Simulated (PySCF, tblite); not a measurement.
# C₅H₉AlS: geometry, infrared bands and NMR shifts

Aim: predict the infrared bands and NMR shifts of C₅H₉AlS (`C#[C][Al]([CH2]C)[S]C`).

Computed with tblite 0.8.0 and PySCF 2.14.0, with density-fitted response routines of our own, on a single molecule in the gas phase. Atoms are numbered from 0 throughout.

**1. The molecule as given**

16 atoms, charge 0, multiplicity 1; geometry from: force field or distance geometry start.

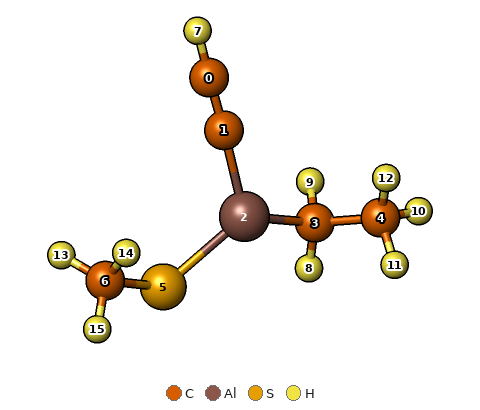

As it starts; carbon orange, aluminium brown, sulfur amber, hydrogen yellow, atoms numbered.

**2. Optimising the geometry with GFN2-xTB**

What the job is given:

```
{"job": {"kind": "relax", "xc": "GFN2-xTB", "basis": "xTB"}, "charge": 0, "multiplicity": 1}
C      0.888500     2.753400     1.113300
C      0.537700     1.684800     0.670500
Al     0.035000    -0.083600    -0.015400
C     -1.761100    -0.763300     0.524500
C     -2.896200    -0.149000    -0.241400
S      1.666700    -1.624400    -0.251800
C      3.217100    -0.907300    -0.863400
H      1.170300     3.713300     1.488400
H     -1.755100    -1.857600     0.405300
H     -1.936600    -0.507100     1.614700
H     -3.897000    -0.383800     0.214700
H     -2.978300    -0.623800    -1.268800
H     -2.841700     0.946800    -0.326800
H      3.973100    -0.771200    -0.077900
H      3.021800     0.107700    -1.287100
H      3.548200    -1.525800    -1.710000
```

Run with:

```console
$ OMP_NUM_THREADS=1 python probes_run.py task.json out
```

This one command runs all jobs of the session in turn.

Standard output:

```text
step      E/eV     max force
  0    -530.89895    2.413
  1    -531.04274    1.242
  2    -531.05640    3.157
  3    -531.13110    0.741
  4    -531.17082    0.687
  5    -531.20873    0.737
  6    -531.22053    0.332
  7    -531.22930    0.279
  8    -531.23632    0.435
  9    -531.24210    0.308
 10    -531.24482    0.110
 11    -531.24655    0.116
 12    -531.24848    0.202
 13    -531.25113    0.233
 14    -531.25407    0.158
 15    -531.25684    0.132
 16    -531.25960    0.168
 17    -531.26298    0.224
 18    -531.26708    0.220
 19    -531.27120    0.157
 20    -531.27513    0.149
 21    -531.27962    0.262
 22    -531.28577    0.359
 23    -531.29363    0.316
 24    -531.30062    0.170
 25    -531.30482    0.141
 26    -531.30768    0.185
 27    -531.31054    0.200
 28    -531.31307    0.133
 29    -531.31497    0.111
 30    -531.31648    0.154
 31    -531.31816    0.179
 32    -531.32043    0.124
 33    -531.32215    0.104
 34    -531.32355    0.105
 35    -531.32485    0.151
 36    -531.32653    0.152
 37    -531.32866    0.111
 38    -531.33093    0.117
 39    -531.33289    0.125
 40    -531.33457    0.118
 41    -531.33632    0.113
 42    -531.33824    0.139
 43    -531.34011    0.114
 44    -531.34164    0.119
 45    -531.34303    0.088
 46    -531.34431    0.090
 47    -531.34535    0.088
 48    -531.34655    0.088
 49    -531.34775    0.085
 50    -531.34907    0.090
 51    -531.35038    0.110
 52    -531.35147    0.105
 53    -531.35219    0.088
 54    -531.35263    0.057
 55    -531.35301    0.059
 56    -531.35352    0.073
 57    -531.35404    0.077
 58    -531.35462    0.063
 59    -531.35507    0.051
 60    -531.35540    0.055
 61    -531.35571    0.061
 62    -531.35608    0.063
 63    -531.35649    0.066
 64    -531.35692    0.058
 65    -531.35741    0.060
 66    -531.35811    0.095
 67    -531.35917    0.140
 68    -531.36073    0.171
 69    -531.36259    0.156
 70    -531.36430    0.105
 71    -531.36553    0.197
 72    -531.36669    0.124
 73    -531.36771    0.101
 74    -531.36888    0.100
 75    -531.36929    0.051
 76    -531.36959    0.036
 77    -531.36978    0.035
 78    -531.36995    0.030
 79    -531.37010    0.036
 80    -531.37023    0.028
 81    -531.37035    0.039
 82    -531.37047    0.031
 83    -531.37060    0.027
 84    -531.37075    0.049
 85    -531.37091    0.065
 86    -531.37123    0.079
 87    -531.37168    0.086
 88    -531.37232    0.076
 89    -531.37297    0.065
 90    -531.37355    0.054
 91    -531.37417    0.060
 92    -531.37480    0.075
 93    -531.37512    0.067
 94    -531.37552    0.043
 95    -531.37569    0.035
 96    -531.37587    0.027
 97    -531.37598    0.032
 98    -531.37613    0.023
 99    -531.37622    0.022
100    -531.37631    0.025
101    -531.37642    0.027
102    -531.37660    0.035
103    -531.37687    0.038
104    -531.37719    0.041
105    -531.37749    0.047
106    -531.37776    0.045
107    -531.37805    0.044
108    -531.37843    0.060
109    -531.37889    0.056
110    -531.37936    0.034
111    -531.37964    0.036
112    -531.37975    0.059
113    -531.37989    0.024
114    -531.37998    0.021
115    -531.38007    0.019
116    -531.38016    0.018
117    -531.38023    0.016
118    -531.38028    0.018
119    -531.38033    0.015
120    -531.38037    0.014
121    -531.38041    0.015
122    -531.38047    0.021
123    -531.38057    0.026
124    -531.38070    0.031
125    -531.38085    0.031
126    -531.38098    0.020
127    -531.38108    0.021
128    -531.38116    0.026
129    -531.38129    0.034
130    -531.38149    0.043
131    -531.38175    0.041
132    -531.38202    0.055
133    -531.38226    0.052
134    -531.38253    0.049
135    -531.38280    0.046
136    -531.38331    0.043
137    -531.38369    0.045
138    -531.38420    0.046
139    -531.38462    0.045
140    -531.38505    0.044
141    -531.38540    0.044
142    -531.38551    0.078
143    -531.38601    0.056
144    -531.38636    0.032
145    -531.38711    0.052
146    -531.38759    0.087
147    -531.38819    0.068
148    -531.38958    0.095
149    -531.38967    0.143
150    -531.39074    0.139
151    -531.39130    0.092
152    -531.39226    0.067
153    -531.39331    0.096
154    -531.39451    0.068
155    -531.39188    0.255
156    -531.39565    0.117
157    -531.39573    0.097
158    -531.39650    0.054
159    -531.39662    0.043
160    -531.39680    0.032
161    -531.39688    0.026
162    -531.39699    0.033
163    -531.39710    0.026
164    -531.39718    0.023
165    -531.39724    0.017
166    -531.39728    0.022
167    -531.39731    0.013
168    -531.39733    0.008
```

The steps of the relaxation: (not every step is listed)

| step | energy from step 0 (eV) | largest force (eV/Å) |
| --- | --- | --- |
| 0 | 0.0000 | 2.4128 |
| 1 | -0.1438 | 1.2423 |
| 2 | -0.1575 | 3.1568 |
| 3 | -0.2321 | 0.7412 |
| 4 | -0.2719 | 0.6873 |
| 5 | -0.3098 | 0.7372 |
| 6 | -0.3216 | 0.3315 |
| 7 | -0.3303 | 0.2794 |
| 8 | -0.3374 | 0.4349 |
| 23 | -0.3947 | 0.3162 |
| 38 | -0.4320 | 0.1171 |
| 53 | -0.4532 | 0.0885 |
| 68 | -0.4618 | 0.1708 |
| 83 | -0.4716 | 0.0270 |
| 98 | -0.4772 | 0.0226 |
| 113 | -0.4809 | 0.0239 |
| 128 | -0.4822 | 0.0257 |
| 143 | -0.4871 | 0.0563 |
| 158 | -0.4975 | 0.0537 |
| 163 | -0.4982 | 0.0260 |
| 164 | -0.4982 | 0.0229 |
| 165 | -0.4983 | 0.0175 |
| 166 | -0.4983 | 0.0220 |
| 167 | -0.4984 | 0.0134 |
| 168 | -0.4984 | 0.0081 |

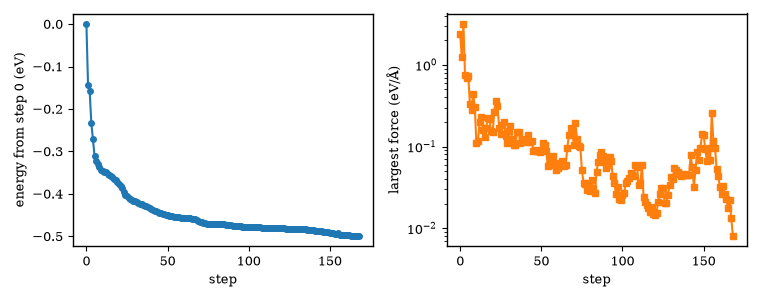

Energy and largest force along the relaxation.

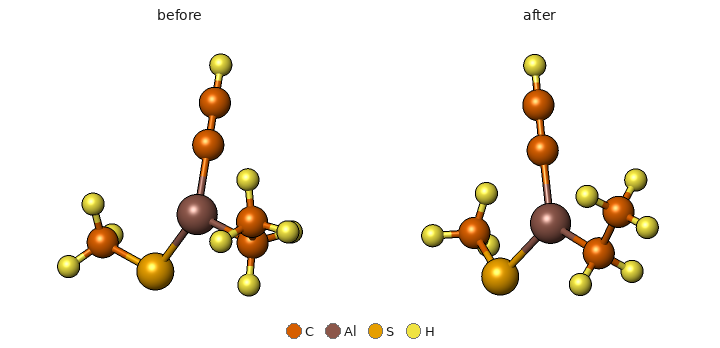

The geometry before (left) and after (right).

Close pairs (by a distance rule), those that changed most:

| bond | before (Å) | after (Å) | change (Å) |
| --- | --- | --- | --- |
| C4–H11 | 1.135 | 1.089 | -0.046 |
| Al2–S5 | 2.257 | 2.215 | -0.042 |
| C3–C4 | 1.501 | 1.536 | +0.036 |
| C4–H10 | 1.125 | 1.090 | -0.034 |
| C3–H9 | 1.134 | 1.101 | -0.033 |
| C6–H14 | 1.117 | 1.090 | -0.028 |
| S5–C6 | 1.814 | 1.834 | +0.020 |
| C6–H15 | 1.100 | 1.085 | -0.014 |

The end geometry stands in the next job.

**3. Vibrational analysis with GFN2-xTB**

What the job is given:

```
{"job": {"kind": "ir", "xc": "GFN2-xTB", "basis": "xTB"}, "charge": 0, "multiplicity": 1}
C      0.914681     2.678255     0.161749
C      0.593632     1.513450     0.077989
Al     0.053403    -0.357638    -0.043418
C     -1.789528    -1.071313     0.239246
C     -2.838572     0.048962     0.167438
S      1.659905    -1.791750    -0.560110
C      3.138955    -0.720871    -0.384479
H      1.187710     3.695274     0.233662
H     -2.033447    -1.850399    -0.499282
H     -1.873942    -1.572256     1.215781
H     -3.835109    -0.323438     0.405855
H     -2.868673     0.487225    -0.829052
H     -2.598624     0.847840     0.868510
H      3.734288    -1.098690     0.441031
H      2.843002     0.310963    -0.197937
H      3.704721    -0.786669    -1.308393
```

Standard output:

```text
mode    cm-1     km/mol
  1      31.7      1.77
  2      35.6      4.81
  3      50.6      0.44
  4      84.0      0.79
  5      97.5      0.01
  6     120.7      0.18
  7     152.3      3.24
  8     163.3      2.20
  9     180.0      8.53
 10     240.7     26.97
 11     258.8     34.27
 12     402.0     25.25
 13     542.5     40.21
 14     569.3    150.28
 15     650.7    136.56
 16     683.9     45.37
 17     685.6     23.60
 18     702.2     11.86
 19     904.1      1.33
 20     940.8      2.18
 21     947.4      0.92
 22     970.3     17.08
 23    1033.7     10.93
 24    1203.6      3.35
 25    1217.5      4.10
 26    1314.8      3.56
 27    1412.6      0.46
 28    1438.0      5.39
 29    1447.5      0.73
 30    1455.1      2.37
 31    1502.6      2.40
 32    1505.0      1.76
 33    2128.1     39.80
 34    2849.8     21.32
 35    2872.0     27.12
 36    2976.9      1.73
 37    2992.5     62.24
 38    3003.7     37.83
 39    3016.5     24.03
 40    3037.0      6.48
 41    3042.5      5.50
 42    3316.2      9.51
```

Which atoms move in the most intense modes:

```csv
cm⁻¹,km/mol,atoms
259,34.3,"C1 38 %, Al2 23 %, S5 14 %"
542,40.2,"H8 32 %, H9 24 %, C3 15 %, Al2 14 %"
569,150.3,"Al2 48 %, H9 11 %, S5 11 %"
651,136.6,"Al2 52 %, C3 22 %"
684,45.4,"H7 77 %, C0 17 %"
2128,39.8,"C1 54 %, C0 37 %"
2992,62.2,H10 84 %
3004,37.8,"H12 64 %, H11 24 %"
```

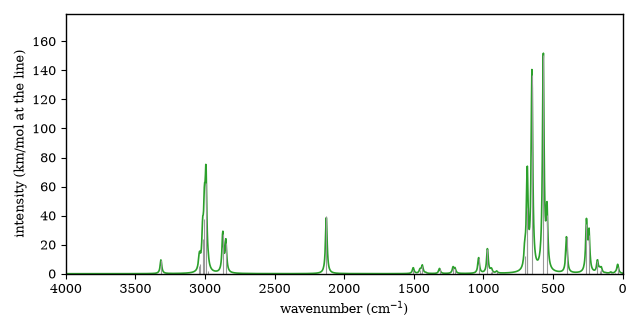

The infrared spectrum from these modes, unscaled. Lines are broadened to a width of 14 cm⁻¹ (Lorentzian).

**4. NMR shieldings: PBE0/pcSseg-1**

The job, as its differences from that of step 3:

```diff
@@ -1,2 +1,2 @@
-{"job": {"kind": "ir", "xc": "GFN2-xTB", "basis": "xTB"}, "charge": 0, "multiplicity": 1}
+{"job": {"kind": "nmr", "xc": "PBE0", "basis": "pcSseg-1"}, "charge": 0, "multiplicity": 1}
 C      0.914681     2.678255     0.161749
```

With the program's defaults for keys left out, this is: GIAO PBE0/pcSseg-1 NMR shielding, non-relativistic, gas phase.

Standard output:

```text
coarse grid: 14264 points
cycle   1  E = -835.8874828705  dE =  3.771e-01  |g| = 5.220e-01  |ddm| = 3.642e+00
cycle   2  E = -835.8749687635  dE =  1.251e-02  |g| = 5.766e-01  |ddm| = 1.134e+00
cycle   3  E = -835.9623986842  dE = -8.743e-02  |g| = 9.740e-02  |ddm| = 5.604e-01
cycle   4  E = -835.9639667653  dE = -1.568e-03  |g| = 5.812e-02  |ddm| = 9.792e-02
cycle   5  E = -835.9648093578  dE = -8.426e-04  |g| = 1.136e-02  |ddm| = 4.556e-02
cycle   6  E = -835.9648423230  dE = -3.297e-05  |g| = 2.997e-03  |ddm| = 1.401e-02
cycle   7  E = -835.9648445662  dE = -2.243e-06  |g| = 6.098e-04  |ddm| = 3.087e-03
final grid: 128024 points
cycle   8  E = -836.0093335194  dE = -2.752e-05  |g| = 8.716e-03  |ddm| = 2.808e-02
cycle   9  E = -836.0093222838  dE =  1.124e-05  |g| = 1.084e-02  |ddm| = 1.664e-02
cycle  10  E = -836.0093530859  dE = -3.080e-05  |g| = 6.004e-04  |ddm| = 9.786e-03
cycle  11  E = -836.0093531845  dE = -9.859e-08  |g| = 1.727e-04  |ddm| = 8.585e-04
cycle  12  E = -836.0093531903  dE = -5.813e-09  |g| = 8.062e-05  |ddm| = 1.865e-04
cycle  13  E = -836.0093531915  dE = -1.255e-09  |g| = 4.300e-05  |ddm| = 7.940e-05
cycle  14  E = -836.0093531920  dE = -4.661e-10  |g| = 5.568e-06  |ddm| = 3.136e-05
converged SCF energy = -836.0093531920

GIAO shielding tensors (ppm)
atom      isotropic    diamagn.    paramagn.     s11        s22        s33       span
  0 C       76.319     260.685    -184.367    -13.930     -6.586    249.473    263.403
  1 C       94.262     255.886    -161.624     -3.864      2.104    284.548    288.412
  2 Al     330.848     798.906    -468.058    255.417    344.779    392.350    136.933
  3 C      178.493     251.424     -72.930    166.144    176.605    192.731     26.586
  4 C      175.487     245.662     -70.174    169.028    170.960    186.475     17.447
  5 S      601.711    1059.804    -458.093    431.584    668.950    704.600    273.016
  6 C      171.581     249.980     -78.399    160.510    164.045    190.188     29.678
  7 H       29.585      32.806      -3.222     24.225     24.735     39.794     15.569
  8 H       30.763      30.730       0.033     25.985     29.994     36.311     10.327
  9 H       30.846      30.852      -0.006     26.010     29.787     36.742     10.732
 10 H       30.254      26.991       3.264     24.904     27.794     38.065     13.161
 11 H       30.586      29.580       1.006     26.466     28.860     36.433      9.966
 12 H       30.362      29.818       0.544     25.661     29.633     35.793     10.133
 13 H       29.380      28.850       0.530     23.558     26.883     37.699     14.142
 14 H       28.559      30.171      -1.612     21.418     29.109     35.150     13.732
 15 H       29.337      28.616       0.721     23.541     26.743     37.727     14.187
```

It took 39 s on 1 thread of Arm Neoverse N1, shared host; peak memory 0.81 GiB.

Shifts follow as δ = σ(reference) − σ, with reference shieldings (ppm) from runs at the same level and on the same kind of geometry: 1H TMS 31.72, 13C TMS 186.9, 33S CS2 504, 27Al AlH4- 490.0. The references are single molecules in the gas phase. Shifts against hydride references such as AlH4− lie on their own scale. Atoms listed in one row are averaged.

```
        atoms                              environment  σ (ppm)  δ (ppm)
           C0                   terminal alkyne carbon     76.3    110.6
           C1                            alkyne carbon     94.3     92.7
           C6                methyl carbon bonded to S    171.6     15.3
           C4                            methyl carbon    175.5     11.4
           C3                     sp3 CH2 bonded to Al    178.5      8.4
H13, H14, H15  hydrogen on a methyl carbon bonded to S    29.09     2.63
           H7     hydrogen on a terminal alkyne carbon    29.58     2.13
H10, H11, H12              hydrogen on a methyl carbon    30.40     1.32
       H8, H9      hydrogen on an sp3 CH2 bonded to Al    30.80     0.91
          Al2               aluminium bonded to 2 C, S    330.8    159.1
           S5                   sulfur bonded to C, Al      602      -98
```

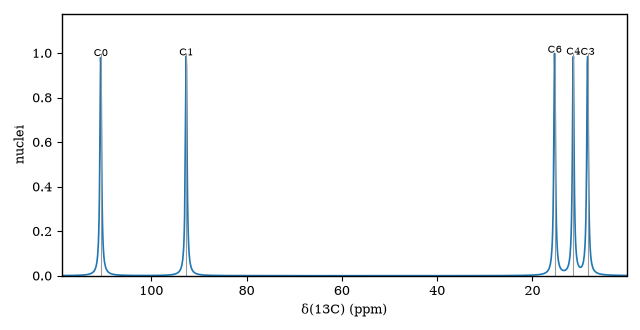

13C lines at the computed shifts, without couplings. Lines are broadened to a width of 0.41 ppm (Lorentzian).

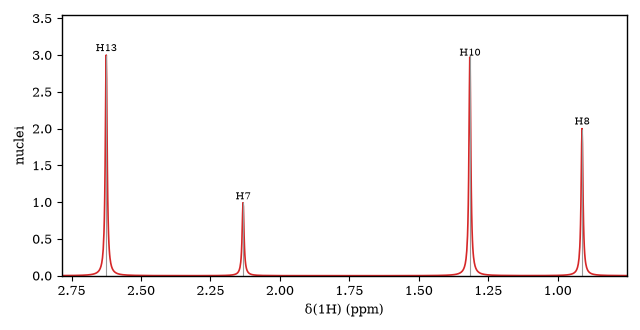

1H lines at the computed shifts, without couplings. Lines are broadened to a width of 0.01 ppm (Lorentzian).

The run also stored atomic charges by several schemes (e):

| atoms | Mulliken | IAO | Hirshfeld | ESP fit |
| --- | --- | --- | --- | --- |
| C0 | -0.13 | -0.18 | -0.08 | -0.38 |
| C1 | -0.27 | -0.37 | -0.22 | -0.18 |
| Al2 | 0.91 | 0.86 | 0.51 | 0.64 |
| C3 | -0.64 | -0.59 | -0.21 | -0.06 |
| C4 | -0.29 | -0.40 | -0.12 | -0.10 |
| S5 | -0.37 | -0.22 | -0.16 | -0.48 |
| C6 | -0.40 | -0.48 | -0.12 | 0.09 |

Mulliken charges:

C0 -0.13; C1 -0.27; Al2 0.91; C3 -0.64; C4 -0.29; S5 -0.37; C6 -0.40; H7 0.07; H8 0.15; H9 0.14; H10 0.12; H11 0.11; H12 0.12; H13 0.15; H14 0.17; H15 0.15

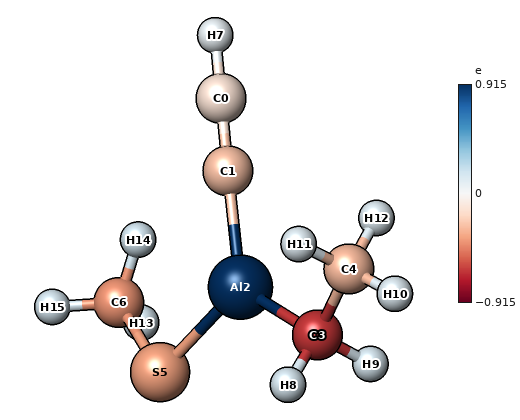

Mulliken charges, as colours on the atoms.

Mayer bond orders: C0–C1 2.48, C1–Al2 0.90, Al2–C3 0.89, C3–C4 1.03, Al2–S5 1.03, S5–C6 0.99.

**5. Results**

| quantity | value |
| --- | --- |
| strongest single infrared mode (GFN2-xTB) | 569 cm⁻¹, 150 km/mol |
| zero-point energy (GFN2-xTB) | 74.6 kcal/mol |
| 13C shifts against TMS (PBE0/pcSseg-1) | 110.6, 92.7, 15.3, 11.4, 8.4 ppm |
| 1H shifts against TMS (PBE0/pcSseg-1, means over atoms taken as alike) | 2.63, 2.13, 1.32, 0.91 ppm |
| 27Al shifts against AlH4- (PBE0/pcSseg-1) | 159.1 ppm |
| 33S shifts against CS2 (PBE0/pcSseg-1) | -98 ppm |

**Reading.** The optimisation took 168 steps and gained 0.498 eV; among the close pairs (by a distance rule), C4–H11 changed most, from 1.135 to 1.089 Å. No mode is imaginary among the 42: a minimum at this level. The strongest single mode, at 569 cm⁻¹, has its largest shares on Al2, H9 and S5 (the list is cut at 3 atoms). Unscaled tight-binding wavenumbers are off by several per cent, some by more. Its intensities can rank the bands wrongly. At PBE0/pcSseg-1: The widest tensor belongs to C1: span 288 ppm, with a paramagnetic part of -162 ppm.
